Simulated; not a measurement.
# CH6AlClSi: what the fields show

```xyz
10

C    -1.6518   -0.2544   -2.8531
Al   -1.0917   -0.6467   -1.0197
Cl   -2.5994   -0.8702    0.4730
Si    1.2140   -0.9373   -0.2287
H    -2.7357   -0.0350   -2.9277
H    -1.4312   -1.1227   -3.5119
H    -1.0864    0.6073   -3.2677
H     1.4071   -2.3065    0.3755
H     1.5461    0.0743    0.8407
H     2.2256   -0.7791   -1.3370
```

Geometry: PBE-D3(BJ)/def2-SVP.

Theory: isolated molecule in a Gaussian basis; Kohn-Sham density functional theory, functional PBE0.

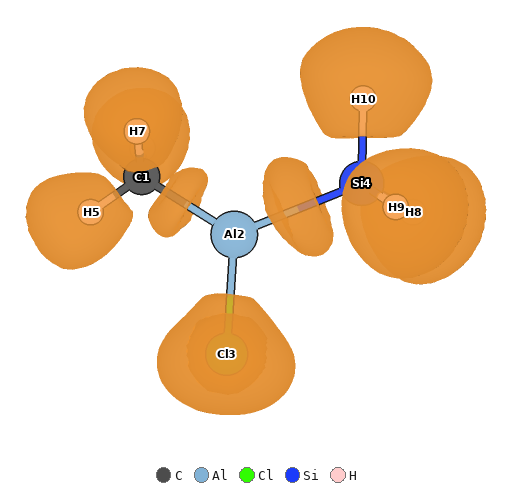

Figure 1. Isosurface of the ELF at 0.8 (orange), seen at a tilt. Only the valence region is drawn (cores and ρ < 0.01 e/Å³ removed).

> Identify the bonds, lone pairs and shells in this picture.

At this value the surface marks out one region between bonded Al–C atoms (shared pairs), one region between bonded Al–Si atoms (shared pairs), six regions around hydrogen nuclei and one region on Cl in which the atom's valence shell and bonds are merged.


C–Al (1.96 Å): the ELF peaks at about 0.95 between the atoms (a polar covalent bond). Al–Cl (2.13 Å): the ELF peaks at about 0.85 in the valence shell of Cl, 0.9 Å from its nucleus, and is about 0.80 at the midpoint.

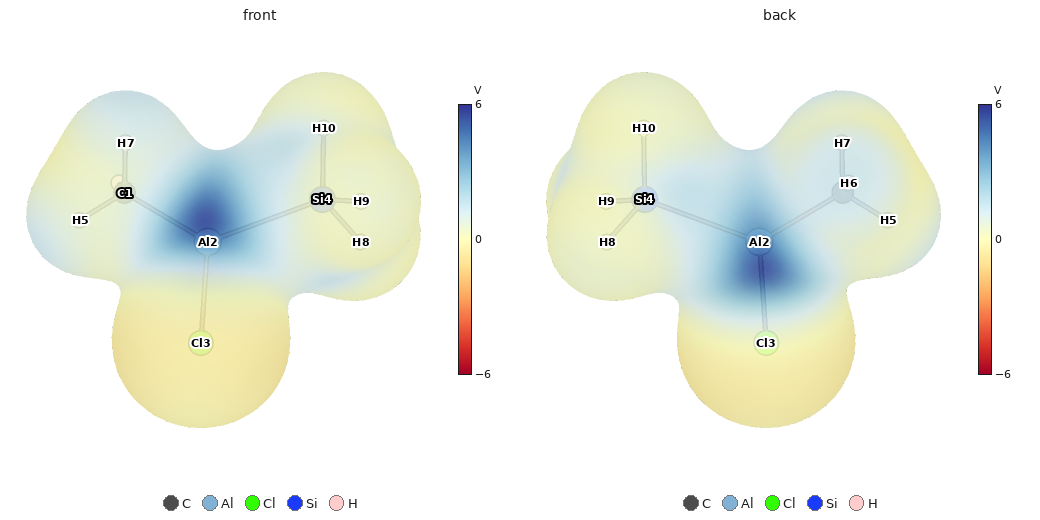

Figure 2. The molecular electrostatic potential painted on the density surface at 0.004 e/bohr³, seen from the front and from behind; the colour scale runs from red (negative) to blue (positive).

> Where is the surface potential most negative and most positive?

The most negative region (about −0.6 V) lies over Cl3, the most positive (about +5.2 V) over Al2.

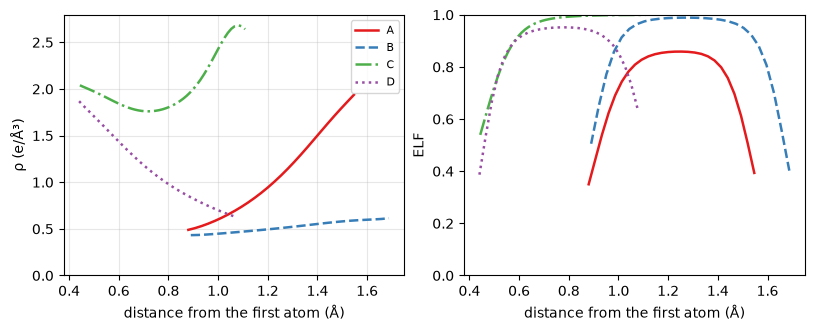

Figure 3. Electron density and ELF along straight lines between neighbouring atoms. The curves leave out the atomic cores.

> Which curve belongs to which contact (Al–Cl, Al–Si, C–Al and C–H)? The first atom named is at distance zero.

Curve A: Al–Cl (2.13 Å): ρ is about 0.69 e/Å³ halfway; the ELF peaks at about 0.85 in the valence shell of Cl, 0.9 Å from its nucleus, and is about 0.80 at the midpoint. Curve B: Al–Si (2.45 Å): ρ is about 0.5 e/Å³ halfway; the ELF peaks at about 1 between the atoms; localised, covalent bonding. Curve C: C–H (1.11 Å): ρ is about 1.9 e/Å³ halfway; the ELF climbs to about 1 towards the hydrogen, as it does in any bond to H: a covalent bond by its length. Curve D: C–Al (1.96 Å): ρ at the midpoint is about 0.72 e/Å³; the ELF peaks at about 0.95 between the atoms: a polar covalent bond.

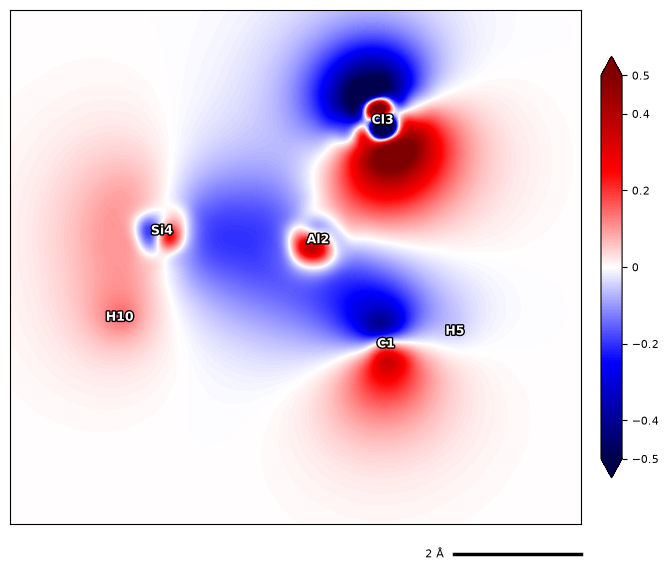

Figure 4. The HOMO−1 on the plane of atoms C1, Al2 and Cl3 (values in Å⁻³ᐟ²; the overall sign is arbitrary).

> What is the character of this orbital?

Its weight (Hirshfeld) is mainly on Cl3 (about 55 %), Al2 (about 15 %), C1 (about 10 %) and Si4 (about 10 %). Its energy is −9.17 eV.

The run behind this (10 atoms in its input) needed 22 s of wall time on 2 threads of AMD EPYC (Zen 3). The command was `dft run input.yaml --threads 2 --pin off --max-ram 4350MiB --events-out events.jsonl --progress --plain --runs-dir runs`. The host was shared with other jobs. The program was a development build.
